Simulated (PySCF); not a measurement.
C5H2F4O2

The calculation's input:

```
{"job": {"kind": "nmr", "xc": "PBE0", "basis": "pcSseg-1"}, "charge": 0, "multiplicity": 1}
O      2.562614    -0.165428     1.549101
C      1.665467    -0.133965     0.773208
O      0.556498    -0.924021     0.852803
C     -0.338120    -0.651995    -0.200283
C     -1.670019    -0.128008     0.382001
F     -2.513860     0.191159    -0.607618
F     -1.490121     0.966555     1.118594
F     -2.275888    -1.035251     1.140674
C      0.324584     0.392811    -1.045276
C      1.479337     0.698611    -0.459038
F      2.383524     1.574749    -0.847680
H     -0.565519    -1.580765    -0.741252
H     -0.122885     0.796037    -1.932962
```

Run with:

```sh
OMP_NUM_THREADS=1 python probes_run.py task.json out
```

Geometry: GFN2-xTB.

These are results of PBE0/pcSseg-1, SCF density, gas phase, non-relativistic (PySCF), not measurements.

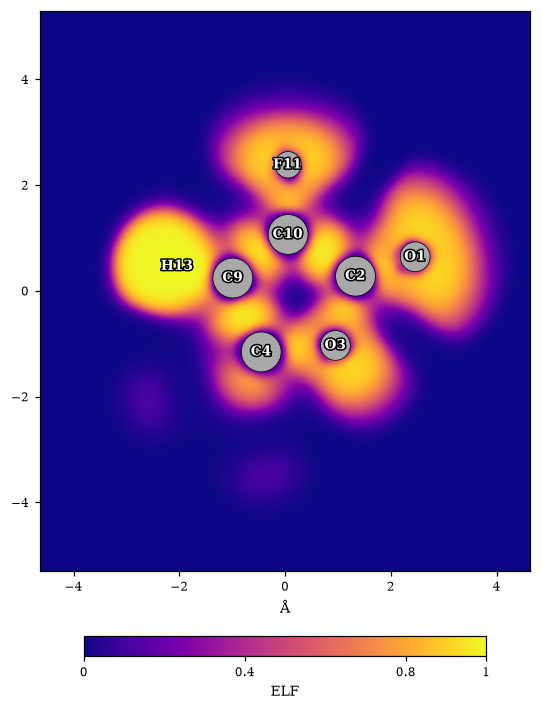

Figure 1. Electron localisation function on the plane of atoms C10, C9 and H13. Grey discs cover the atomic cores.

Interpret the plot.

Answer. The plane passes through O, C, F and H nuclei. C–O (1.19 Å): the ELF peaks at about 0.85 between the atoms: a multiple bond. C–F (1.32 Å): the ELF peaks at about 0.85 between the atoms, as expected for a polar covalent bond. C–C (1.33 Å): the ELF peaks at about 0.90 between the atoms: a short, multiple covalent bond. C–H (1.07 Å): the ELF climbs to about 1 towards the hydrogen, as it does in any bond to H; an ordinary covalent bond to hydrogen. C–O (1.36 Å): the ELF peaks at about 0.85 between the atoms: a shared but strongly polarised pair. The ELF also peaks beside O3, O1 and F11, away from the bonds: lone-pair regions.

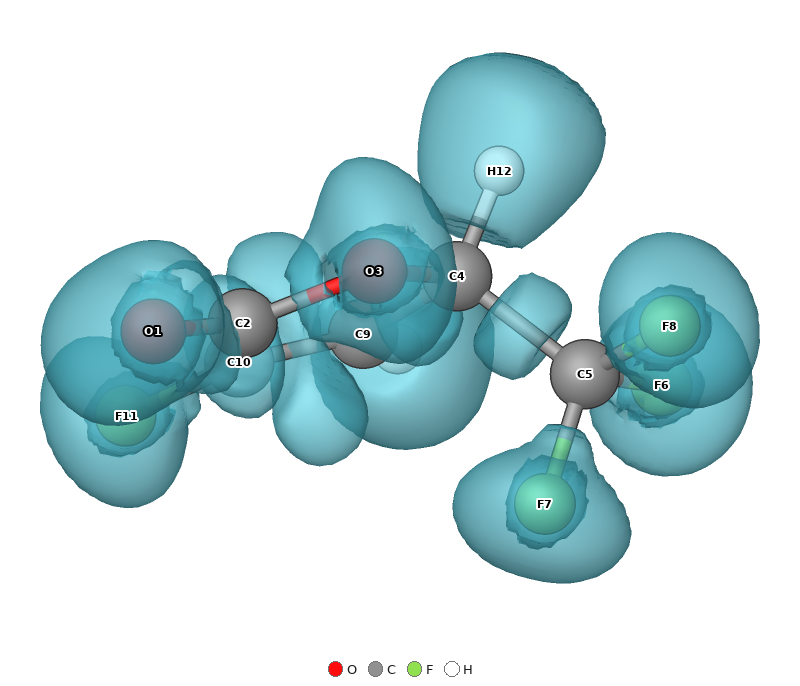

Figure 2. Isosurface of the ELF at 0.75 (cyan), seen from one side. Only the valence region is drawn (cores and ρ < 0.01 e/Å³ removed).

Describe the localisation domains.

Answer. The ELF exceeds this value in four regions between bonded C–C atoms (shared pairs), two regions around hydrogen nuclei, four regions on F in which the atom's valence shell and bonds are merged and two regions on O in which the atom's valence shell and bonds are merged.

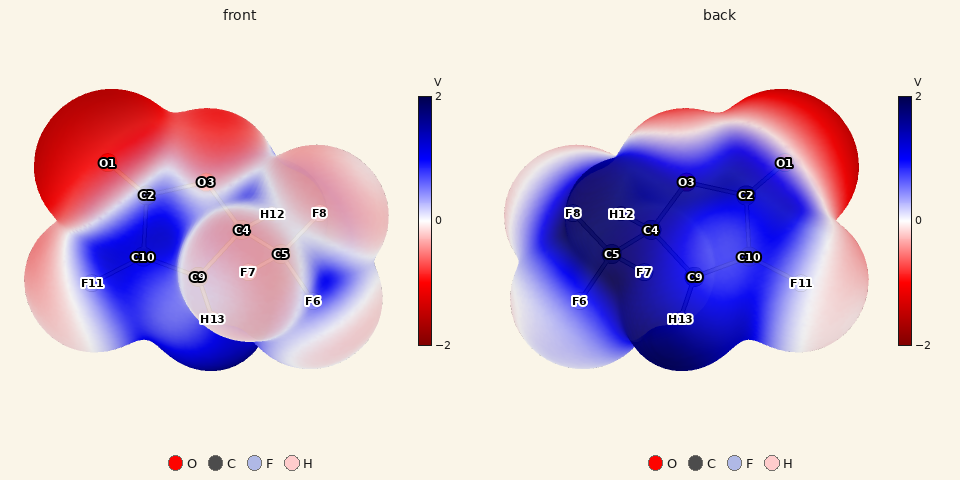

Figure 3. The molecular electrostatic potential painted on the density surface at 0.002 e/bohr³, seen from the front and from behind; the colour scale runs from red (negative) to blue (positive).

Which sites attract a positive test charge, and which a negative one?

Answer. A positive charge is drawn to the negative regions and a negative charge to the positive ones. The most negative region (about −1.5 V, or −35 kcal/mol for a unit charge) lies over O1, the most positive (about +1.9 V, or +44 kcal/mol for a unit charge) over C4, C5, C9 and H13. O1 is a likely acceptor of a hydrogen bond.

Time and hardware: the PBE0/pcSseg-1 NMR shielding run behind this (13 atoms in its input) took 2 min (wall time) on one thread (processor not recorded).
